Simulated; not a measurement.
## Geometry relaxation, with input and output: C2H7NSi (charge −1) (part 1 of 2)

- system: C2H7NSi, charge −1, multiplicity 2
- method: r2SCAN/def2-SVP, UKS

The geometry comes from this level: PBE0-D4/def2-TZVP. Figures and captions count atoms from 1; the log counts them from 0 in places.

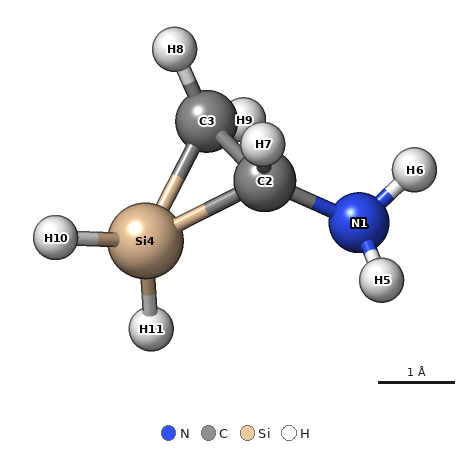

Fig. 1: The starting structure (ball-and-stick view, seen at a tilt; atoms are numbered from 1 in the order of the input). Bond lengths as drawn: C–C 1.54 Å, C–H 1.08 to 1.09 Å, C–N 1.44 Å, C–Si 1.85 to 1.86 Å, H–N 1.01 Å and H–Si 1.48 Å.

## Results in brief

```tsv
quantity	value
outcome	converged
total energy	−424.292068 hartree
basis functions	95
largest force	0.008 eV/Å
⟨S²⟩	0.756
SCF solution under orbital rotations	stable
hardware	1 thread of Arm Neoverse V1, 24 GiB of memory available, shared host
wall time	7.7 min
peak memory	0.26 GiB
```

## The input
```yaml
crystal:
  periodic: [false, false, false]
  atoms:
    - {symbol: N, position_ang: [-1.337200, 0.826100, -0.314200]}
    - {symbol: C, position_ang: [0.048100, 0.587400, -0.015100]}
    - {symbol: C, position_ang: [0.296100, -0.519700, 1.025200]}
    - {symbol: Si, position_ang: [0.845000, -0.955900, -0.685100]}
    - {symbol: H, position_ang: [-1.450400, 1.288300, -1.206000]}
    - {symbol: H, position_ang: [-1.774000, 1.401500, 0.397500]}
    - {symbol: H, position_ang: [0.701400, 1.454200, 0.118600]}
    - {symbol: H, position_ang: [1.025100, -0.311700, 1.801300]}
    - {symbol: H, position_ang: [-0.607900, -0.997000, 1.390600]}
    - {symbol: H, position_ang: [2.288700, -0.939900, -1.005500]}
    - {symbol: H, position_ang: [0.030300, -1.890100, -1.486800]}
basis:
  gaussian: {orbitals: def2-SVP}
total_charge: -1
magnetization: {spin_polarized: true, initial_magnetization: 1}
hamiltonian: {xc: {name: r2SCAN}}
relax: {}
```

Run as:
```bash
dft run in.yaml --threads 1 --pin off --max-ram 3480MiB --events-out events.jsonl --progress --plain --runs-dir runs
```

## What the program printed
```
The last accepted step is kept in runs//last_step.txt (removed where the run ends without a failure and the disk answers)
Functional definition: r2SCAN
  name "r2SCAN"
  parameter k0 = 0.174
  parameter k1 = 0.065
  parameter a1 = 4.9479
  exchange = r2scan_x(k0 = k0, k1 = k1, a1 = a1)
  correlation = r2scan_c
1090 factors; their error is unknown
mean field evaluation 1: about -11539.6572 eV, gradient 2.8e1 eV
mean field evaluation 2: about -11532.4408 eV, gradient 4.4e1 eV
mean field evaluation 4: about -11543.6210 eV, gradient 3.2e0 eV
mean field evaluation 8: about -11543.6720 eV, gradient 1.8e-1 eV
mean field evaluation 16: about -11543.5985 eV, gradient 2.0e-3 eV
mean field evaluation 32: about -11541.6338 eV, gradient 6.4e0 eV
mean field -11543.59846174 eV, -424.2194189369 hartree, gradient 7.3e-6 eV, S^2 0.756417; 5 other end points of the search recorded, 0 dependent functions left out
the calculation of the forces begins
reference -11543.59847362 eV, -424.2194193735 hartree; 21, 20 occupied and 74, 75 virtual orbitals, 1090 factors
relax step   1: F+E_penalty+E_count = -11543.59846174 eV  Δ(F+E_penalty+E_count) = +0.000e0 eV  max|allowed force component| = 1.814e0 eV/Å  Δτ_max = 0.0000 Å  (113 SCF iters, accepted)
these checks for a lower state are left out or cut short: starts, cluster_reference, orbital_swaps, neighbouring_geometries, increment
1090 factors; their error is unknown
mean field -11543.75333524 eV, -424.2251104331 hartree, gradient 1.6e-5 eV, S^2 0.756778; 0 other end points of the search recorded, 0 dependent functions left out
[... from here on the field's lines of each further geometry are left out, up to the last ...]
relax step   2: F+E_penalty+E_count = -11543.75333524 eV  Δ(F+E_penalty+E_count) = -1.549e-1 eV  max|allowed force component| = 1.189e0 eV/Å  Δτ_max = 0.0613 Å  (49 SCF iters, accepted)
relax step   3: F+E_penalty+E_count = -11543.88203172 eV  Δ(F+E_penalty+E_count) = -1.287e-1 eV  max|allowed force component| = 9.597e-1 eV/Å  Δτ_max = 0.0903 Å  (41 SCF iters, accepted)
relax step   4: F+E_penalty+E_count = -11544.24752275 eV  Δ(F+E_penalty+E_count) = -3.655e-1 eV  max|allowed force component| = 1.415e0 eV/Å  Δτ_max = 0.1961 Å  (41 SCF iters, accepted)
relax step   5: F+E_penalty+E_count = -11544.41488034 eV  Δ(F+E_penalty+E_count) = -1.674e-1 eV  max|allowed force component| = 1.190e0 eV/Å  Δτ_max = 0.1922 Å  (41 SCF iters, accepted)
relax step   6: F+E_penalty+E_count = -11544.53029352 eV  Δ(F+E_penalty+E_count) = -1.154e-1 eV  max|allowed force component| = 1.011e0 eV/Å  Δτ_max = 0.1987 Å  (35 SCF iters, accepted)
relax step   7: F+E_penalty+E_count = -11544.68421840 eV  Δ(F+E_penalty+E_count) = -1.539e-1 eV  max|allowed force component| = 5.686e-1 eV/Å  Δτ_max = 0.1992 Å  (36 SCF iters, accepted)
relax step   8: F+E_penalty+E_count = -11544.78833141 eV  Δ(F+E_penalty+E_count) = -1.041e-1 eV  max|allowed force component| = 4.392e-1 eV/Å  Δτ_max = 0.1952 Å  (36 SCF iters, accepted)
relax step   9: F+E_penalty+E_count = -11544.87834840 eV  Δ(F+E_penalty+E_count) = -9.002e-2 eV  max|allowed force component| = 4.748e-1 eV/Å  Δτ_max = 0.1952 Å  (37 SCF iters, accepted)
relax step  10: F+E_penalty+E_count = -11544.92152875 eV  Δ(F+E_penalty+E_count) = -4.318e-2 eV  max|allowed force component| = 3.381e-1 eV/Å  Δτ_max = 0.1961 Å  (36 SCF iters, accepted)
relax step  11: F+E_penalty+E_count = -11544.93762490 eV  Δ(F+E_penalty+E_count) = -1.610e-2 eV  max|allowed force component| = 5.348e-1 eV/Å  Δτ_max = 0.2000 Å  (37 SCF iters, accepted)
relax step  12: F+E_penalty+E_count = -11544.88640719 eV  Δ(F+E_penalty+E_count) = +5.122e-2 eV  max|allowed force component| = 5.813e-1 eV/Å  Δτ_max = 0.2000 Å  (37 SCF iters, rejected (line search))
relax step  13: F+E_penalty+E_count = -11544.96807414 eV  Δ(F+E_penalty+E_count) = -3.045e-2 eV  max|allowed force component| = 7.260e-2 eV/Å  Δτ_max = 0.0971 Å  (37 SCF iters, accepted)
relax step  14: F+E_penalty+E_count = -11544.97622200 eV  Δ(F+E_penalty+E_count) = -8.148e-3 eV  max|allowed force component| = 1.205e-1 eV/Å  Δτ_max = 0.0943 Å  (38 SCF iters, accepted)
relax step  15: F+E_penalty+E_count = -11544.98015724 eV  Δ(F+E_penalty+E_count) = -3.935e-3 eV  max|allowed force component| = 2.294e-1 eV/Å  Δτ_max = 0.1110 Å  (37 SCF iters, accepted)
relax step  16: F+E_penalty+E_count = -11544.97181215 eV  Δ(F+E_penalty+E_count) = +8.345e-3 eV  max|allowed force component| = 5.889e-1 eV/Å  Δτ_max = 0.1294 Å  (36 SCF iters, rejected (line search))
relax step  17: F+E_penalty+E_count = -11544.98573206 eV  Δ(F+E_penalty+E_count) = -5.575e-3 eV  max|allowed force component| = 6.949e-2 eV/Å  Δτ_max = 0.0624 Å  (37 SCF iters, accepted)
relax step  18: F+E_penalty+E_count = -11544.99380647 eV  Δ(F+E_penalty+E_count) = -8.074e-3 eV  max|allowed force component| = 2.556e-1 eV/Å  Δτ_max = 0.1000 Å  (37 SCF iters, accepted)
relax step  19: F+E_penalty+E_count = -11545.03352252 eV  Δ(F+E_penalty+E_count) = -3.972e-2 eV  max|allowed force component| = 6.099e-1 eV/Å  Δτ_max = 0.1464 Å  (40 SCF iters, accepted)
relax step  20: F+E_penalty+E_count = -11545.14023074 eV  Δ(F+E_penalty+E_count) = -1.067e-1 eV  max|allowed force component| = 9.307e-1 eV/Å  Δτ_max = 0.1957 Å  (41 SCF iters, accepted)
relax step  21: F+E_penalty+E_count = -11545.23742451 eV  Δ(F+E_penalty+E_count) = -9.719e-2 eV  max|allowed force component| = 1.188e0 eV/Å  Δτ_max = 0.1970 Å  (42 SCF iters, accepted)
relax step  22: F+E_penalty+E_count = -11545.31095017 eV  Δ(F+E_penalty+E_count) = -7.353e-2 eV  max|allowed force component| = 4.904e-1 eV/Å  Δτ_max = 0.2000 Å  (41 SCF iters, accepted)
relax step  23: F+E_penalty+E_count = -11545.36547865 eV  Δ(F+E_penalty+E_count) = -5.453e-2 eV  max|allowed force component| = 4.296e-1 eV/Å  Δτ_max = 0.0846 Å  (36 SCF iters, accepted)
relax step  24: F+E_penalty+E_count = -11545.41507764 eV  Δ(F+E_penalty+E_count) = -4.960e-2 eV  max|allowed force component| = 2.435e-1 eV/Å  Δτ_max = 0.1996 Å  (35 SCF iters, accepted)
relax step  25: F+E_penalty+E_count = -11545.43204758 eV  Δ(F+E_penalty+E_count) = -1.697e-2 eV  max|allowed force component| = 4.782e-1 eV/Å  Δτ_max = 0.1996 Å  (41 SCF iters, accepted)
relax step  26: F+E_penalty+E_count = -11545.45959477 eV  Δ(F+E_penalty+E_count) = -2.755e-2 eV  max|allowed force component| = 4.685e-1 eV/Å  Δτ_max = 0.1183 Å  (36 SCF iters, accepted)
relax step  27: F+E_penalty+E_count = -11545.48752455 eV  Δ(F+E_penalty+E_count) = -2.793e-2 eV  max|allowed force component| = 2.287e-1 eV/Å  Δτ_max = 0.2000 Å  (36 SCF iters, accepted)
relax step  28: F+E_penalty+E_count = -11545.51173343 eV  Δ(F+E_penalty+E_count) = -2.421e-2 eV  max|allowed force component| = 1.997e-1 eV/Å  Δτ_max = 0.2000 Å  (35 SCF iters, accepted)
relax step  29: F+E_penalty+E_count = -11545.51764999 eV  Δ(F+E_penalty+E_count) = -5.917e-3 eV  max|allowed force component| = 6.109e-1 eV/Å  Δτ_max = 0.1931 Å  (35 SCF iters, accepted)
relax step  30: F+E_penalty+E_count = -11545.52863619 eV  Δ(F+E_penalty+E_count) = -1.099e-2 eV  max|allowed force component| = 3.704e-1 eV/Å  Δτ_max = 0.0692 Å  (37 SCF iters, accepted)
relax step  31: F+E_penalty+E_count = -11545.53908843 eV  Δ(F+E_penalty+E_count) = -1.045e-2 eV  max|allowed force component| = 8.491e-2 eV/Å  Δτ_max = 0.0920 Å  (36 SCF iters, accepted)
relax step  32: F+E_penalty+E_count = -11545.54779303 eV  Δ(F+E_penalty+E_count) = -8.705e-3 eV  max|allowed force component| = 3.719e-2 eV/Å  Δτ_max = 0.1525 Å  (34 SCF iters, accepted)
relax step  33: F+E_penalty+E_count = -11545.54784625 eV  Δ(F+E_penalty+E_count) = -5.322e-5 eV  max|allowed force component| = 5.219e-1 eV/Å  Δτ_max = 0.1941 Å  (35 SCF iters, accepted)
relax step  34: F+E_penalty+E_count = -11545.55491892 eV  Δ(F+E_penalty+E_count) = -7.073e-3 eV  max|allowed force component| = 1.430e-1 eV/Å  Δτ_max = 0.0188 Å  (36 SCF iters, accepted)
relax step  35: F+E_penalty+E_count = -11545.55953723 eV  Δ(F+E_penalty+E_count) = -4.618e-3 eV  max|allowed force component| = 2.975e-2 eV/Å  Δτ_max = 0.1042 Å  (35 SCF iters, accepted)
relax step  36: F+E_penalty+E_count = -11545.56047742 eV  Δ(F+E_penalty+E_count) = -9.402e-4 eV  max|allowed force component| = 4.624e-1 eV/Å  Δτ_max = 0.1951 Å  (35 SCF iters, accepted)
relax step  37: F+E_penalty+E_count = -11545.56634752 eV  Δ(F+E_penalty+E_count) = -5.870e-3 eV  max|allowed force component| = 1.450e-1 eV/Å  Δτ_max = 0.0644 Å  (35 SCF iters, accepted)
relax step  38: F+E_penalty+E_count = -11545.57021395 eV  Δ(F+E_penalty+E_count) = -3.866e-3 eV  max|allowed force component| = 2.260e-1 eV/Å  Δτ_max = 0.1091 Å  (37 SCF iters, accepted)
relax step  39: F+E_penalty+E_count = -11545.57316759 eV  Δ(F+E_penalty+E_count) = -2.954e-3 eV  max|allowed force component| = 7.275e-2 eV/Å  Δτ_max = 0.0503 Å  (35 SCF iters, accepted)
relax step  40: F+E_penalty+E_count = -11545.57377795 eV  Δ(F+E_penalty+E_count) = -6.104e-4 eV  max|allowed force component| = 1.174e-1 eV/Å  Δτ_max = 0.0570 Å  (34 SCF iters, accepted)
relax step  41: F+E_penalty+E_count = -11545.57461956 eV  Δ(F+E_penalty+E_count) = -8.416e-4 eV  max|allowed force component| = 4.009e-2 eV/Å  Δτ_max = 0.0357 Å  (36 SCF iters, accepted)
relax step  42: F+E_penalty+E_count = -11545.57488123 eV  Δ(F+E_penalty+E_count) = -2.617e-4 eV  max|allowed force component| = 7.430e-2 eV/Å  Δτ_max = 0.0322 Å  (36 SCF iters, accepted)
relax step  43: F+E_penalty+E_count = -11545.57518009 eV  Δ(F+E_penalty+E_count) = -2.989e-4 eV  max|allowed force component| = 3.643e-2 eV/Å  Δτ_max = 0.0132 Å  (36 SCF iters, accepted)
relax step  44: F+E_penalty+E_count = -11545.57514707 eV  Δ(F+E_penalty+E_count) = +3.302e-5 eV  max|allowed force component| = 2.680e-2 eV/Å  Δτ_max = 0.0151 Å  (35 SCF iters, rejected (line search))
relax step  45: F+E_penalty+E_count = -11545.57527351 eV  Δ(F+E_penalty+E_count) = -9.342e-5 eV  max|allowed force component| = 6.716e-3 eV/Å  Δτ_max = 0.0073 Å  (29 SCF iters, accepted)
relax step  46: F+E_penalty+E_count = -11545.57530951 eV  Δ(F+E_penalty+E_count) = -3.600e-5 eV  max|allowed force component| = 1.518e-2 eV/Å  Δτ_max = 0.0143 Å  (36 SCF iters, accepted)
the calculation of the forces begins
reference -11545.57533442 eV, -424.2920676678 hartree; 21, 20 occupied and 74, 75 virtual orbitals, 1090 factors
relax step  47: F+E_penalty+E_count = -11545.57532272 eV  Δ(F+E_penalty+E_count) = -1.321e-5 eV  max|allowed force component| = 7.839e-3 eV/Å  Δτ_max = 0.0070 Å  (29 SCF iters, accepted)
1090 factors; their error is unknown
mean field evaluation 384: about -11545.4988 eV, gradient 4.6e0 eV
```

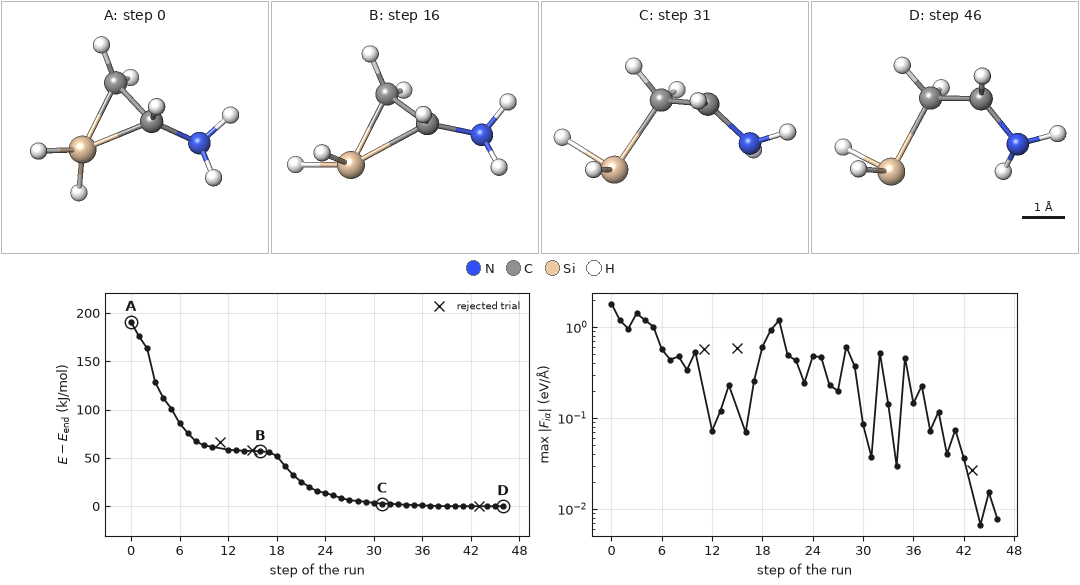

Fig. 2: Frames of the relaxation (ball-and-stick view, seen at a tilt) above the curves, on which the letters mark them (the first geometry is step 0 here and step 1 in the log).

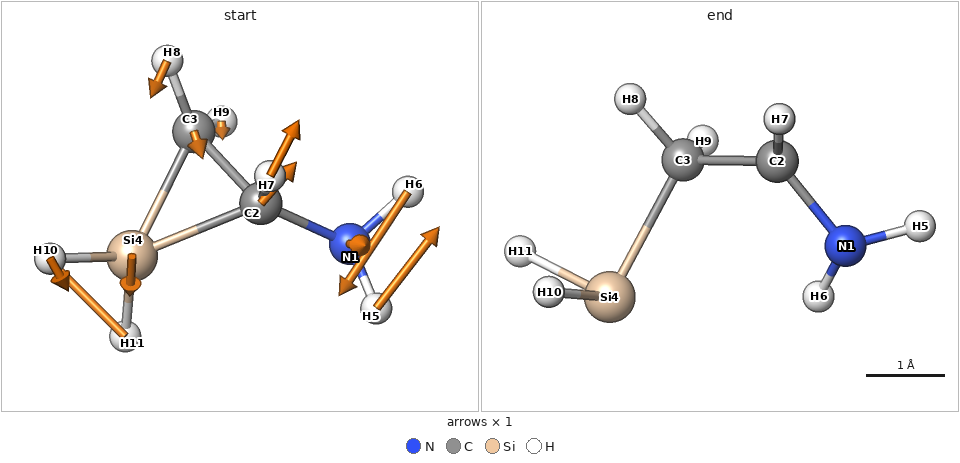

Fig. 3: Before (left) and after (right) the relaxation, at one scale (ball-and-stick view, seen at a tilt). The orange arrows give the displacements, at true length. H6 moves most after the best rigid fit: 1.63 Å. Largest moves by element: H 1.63 Å, C 0.73 Å, Si 0.73 Å, N 0.70 Å. Among the contacts that change: C2–Si4 1.862 → 2.985 Å, C3–Si4 1.848 → 2.029 Å, Si4–H10 1.479 → 1.554 Å, C2–C3 1.539 → 1.482 Å. Bonds break: C2–Si4 (1.86 → 2.99 Å). Among the angles that change: C2–C3–Si4 65.9° → 115.6°, C3–Si4–H11 119.2° → 94.0°, C3–Si4–H10 119.2° → 96.8°. The energy falls by 190.7 kJ/mol in 46 geometry steps. Largest force component: 1.8 eV/Å at the start, 0.0078 eV/Å at the end. The line search rejected the trial steps at points 11, 15, 43 (counted from 0) and went back. (Atoms are counted from 1 in the order of the input.)

```
mean field -11545.57532272 eV, -424.2920672378 hartree, gradient 1.6e-5 eV, S^2 0.756024; 1 other end points of the search recorded, 0 dependent functions left out
the calculation of the forces begins
reference -11545.57533442 eV, -424.2920676678 hartree; 21, 20 occupied and 74, 75 virtual orbitals, 1090 factors
Total energy: -11545.57533442 eV, -424.2920676678 hartree
Atom 0 at    -1.107325     1.415434    -0.432615 Å, force     0.005374     0.000174     0.000128 eV/Å
Atom 1 at    -0.030070     1.092465     0.426756 Å, force    -0.001778     0.007839    -0.002220 eV/Å
Atom 2 at     0.323898    -0.330495     0.641317 Å, force     0.002782    -0.003049     0.001856 eV/Å
Atom 3 at     0.231937    -1.514354    -1.003965 Å, force    -0.003270    -0.000183     0.000332 eV/Å
Atom 4 at    -1.827551     1.999677    -0.002737 Å, force    -0.002741     0.000985     0.001356 eV/Å
Atom 5 at    -1.529575     0.547975    -0.784550 Å, force    -0.000773    -0.002124    -0.000190 eV/Å
Atom 6 at     0.732242     1.880702     0.542209 Å, force    -0.001170    -0.004090     0.000750 eV/Å
Atom 7 at     1.305928    -0.406334     1.141049 Å, force     0.000297     0.000658    -0.000992 eV/Å
Atom 8 at    -0.413068    -0.818673     1.322692 Å, force    -0.001122     0.000304    -0.001298 eV/Å
Atom 9 at     1.630277    -1.146603    -1.572284 Å, force     0.001567     0.001054    -0.000312 eV/Å
Atom 10 at     0.748508    -2.776594    -0.257371 Å, force     0.000835    -0.001569     0.000590 eV/Å
Dipole moment:    -0.388595     0.887127     0.652001 e Å
```

## Trajectory as extended XYZ (Å, eV, eV/Å), 20 of the 47 frames kept, from step=1 to step=47
```
11
Properties=species:S:1:pos:R:3:forces:R:3 step=1 energy=-11543.59846
N    -1.3372    0.8261   -0.3142    0.0535  -0.5069   0.2203
C     0.0481    0.5874   -0.0151   -0.6765   0.5171  -0.0097
C     0.2961   -0.5197    1.0252   -0.2177   0.1091   0.7620
Si    0.8450   -0.9559   -0.6851    0.9419  -1.3148  -1.8142
H    -1.4504    1.2883   -1.2060    0.0181   0.2115  -0.4215
H    -1.7740    1.4015    0.3975   -0.3821   0.4823   0.3459
H     0.7014    1.4542    0.1186    0.3353   0.7458   0.1793
H     1.0251   -0.3117    1.8013    0.2980   0.1483   0.5758
H    -0.6079   -0.9970    1.3906   -0.5253  -0.1893   0.3763
H     2.2887   -0.9399   -1.0055    0.2922   0.0022  -0.0746
H     0.0303   -1.8901   -1.4868   -0.1373  -0.2055  -0.1396
11
Properties=species:S:1:pos:R:3:forces:R:3 step=3 energy=-11543.88203
N    -1.3711    0.8570   -0.2707   -0.0449   0.0403   0.1246
C     0.0271    0.5992    0.0000    0.0129   0.2774   0.4396
C     0.3031   -0.5480    1.0242    0.0532  -0.1737  -0.0983
Si    0.8843   -0.9789   -0.7912   -0.3179   0.8836  -0.9597
H    -1.4729    1.2637   -1.2051    0.0141  -0.0103   0.0065
H    -1.7828    1.5380    0.3920    0.1149  -0.1157  -0.1755
H     0.6589    1.5071    0.1867   -0.0369  -0.0971  -0.0122
H     1.0035   -0.3053    1.8495   -0.0217  -0.0259  -0.0679
H    -0.6288   -0.9928    1.4267    0.0195  -0.0353  -0.0144
H     2.3546   -0.9816   -1.0698    0.1253  -0.2994   0.3541
H     0.0893   -2.0154   -1.5217    0.0817  -0.4437   0.4032
```
